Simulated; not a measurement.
# Si: Seebeck coefficient of electrons by r²SCAN and PBEsol

Si, cubic, space group Fd3̄m (No. 227); a = 5.444 Å. The same cell, computed in the unnamed code with r²SCAN and PBEsol; rigid bands, constant relaxation time.

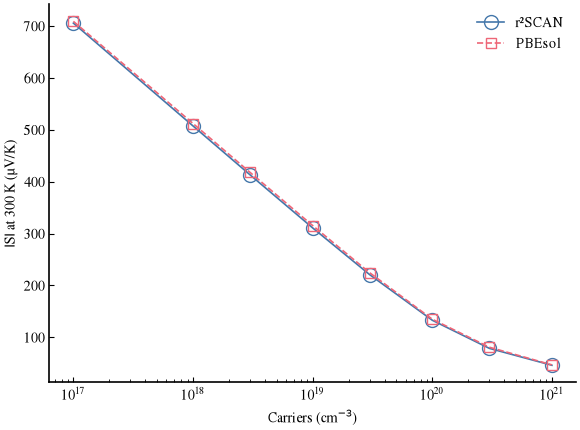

```
functional  gap (eV)  |S| at 10²⁰ cm⁻³ (µV/K)
    r²SCAN      0.77                      133
    PBEsol      0.47                      135
```

The gap ranges from 0.47 to 0.77 eV, but |S| of electrons at 10²⁰ cm⁻³ differs by only 2 µV/K: with one kind of carrier S depends on the shape of its own band edge, not on the gap.

Measured cost of this study's runs, whether or not they are used above (unnamed code, Si, 2 atoms), all on 4 threads of Intel Xeon at 2.50GHz (Skylake/Cascade Lake), shared host:

| run | level | k-mesh | cutoff | dense mesh | runs | wall time |
| --- | --- | --- | --- | --- | --- | --- |
| SCF | r2SCAN | 6×6×6 | 500 eV | – | 1 | 1.6 s |
| cell relaxation | r2SCAN | 8×8×8 | 500 eV | – | 2 | 3.3 to 7.2 s each |
| SCF, dense-mesh levels and bands, from a saved state | r2SCAN | 8×8×8 | 500 eV | 18×18×18 | 1 | 4.6 s |
| SCF and states at listed k-points, from a saved state | r2SCAN | 8×8×8 | 500 eV | – | 3 | 1.7 to 2.8 s each |
| SCF | PBEsol | 8×8×8 | 420 eV | – | 1 | 1.1 s |
| SCF, dense-mesh levels and bands, from a saved state | PBEsol | 8×8×8 | 420 eV | 18×18×18 | 1 | 2.5 s |
| SCF and states at listed k-points, from a saved state | PBEsol | 8×8×8 | 420 eV | – | 3 | 1.7 to 3 s each |

Each time is that of one step. Some steps read the files of earlier runs, which need not all be listed here.
